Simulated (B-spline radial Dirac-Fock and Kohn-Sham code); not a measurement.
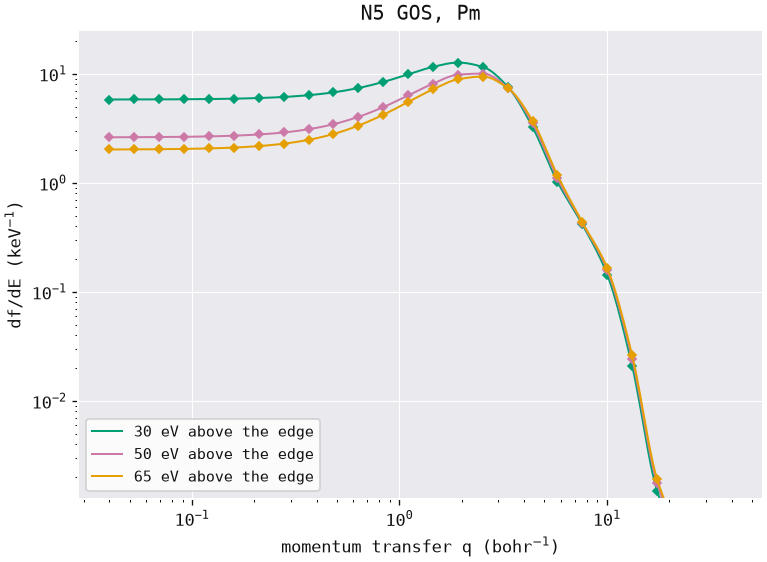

The generalised oscillator strength of one subshell against momentum transfer, at the energies in the key. It refers to neutral promethium, N5 (4d5/2) edge at 120.0 eV. Computed with a B-spline radial code: first Born approximation, a Dirac–Hartree–Slater potential with a Latter tail, continuum alone (no white lines).

Question: What is the optical limit 65 eV above the edge?

Answer: 2.02 keV⁻¹.

Question: Is there a maximum at finite q at 65 eV above the edge?

Answer: Yes, 9.45 keV⁻¹ near q = 2.5 bohr⁻¹.
